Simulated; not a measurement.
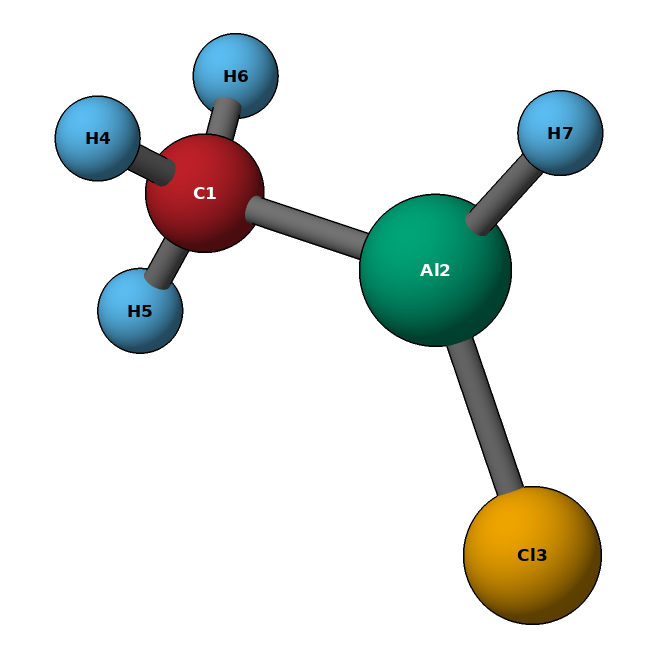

The questions are on Mulliken charges. Computed geometry: PBE0-D4/def2-TZVP optimisation. No frequency run is at hand to confirm it as a minimum. Properties computed with RKS PBE0-D4/def2-TZVP.

List the Mulliken charges.

```tsv
atom	value (e)
C1	−0.60
Al2	0.53
Cl3	−0.28
H4	0.15
H5	0.16
H6	0.15
H7	−0.10
```

Mulliken values depend strongly on the basis set and can even reverse the polarity of a bond.

The PBE0-D4/def2-TZVP relaxation behind this (7 atoms in its input) took 9 s of wall time on 2 threads (processor not recorded). The program was a development build.
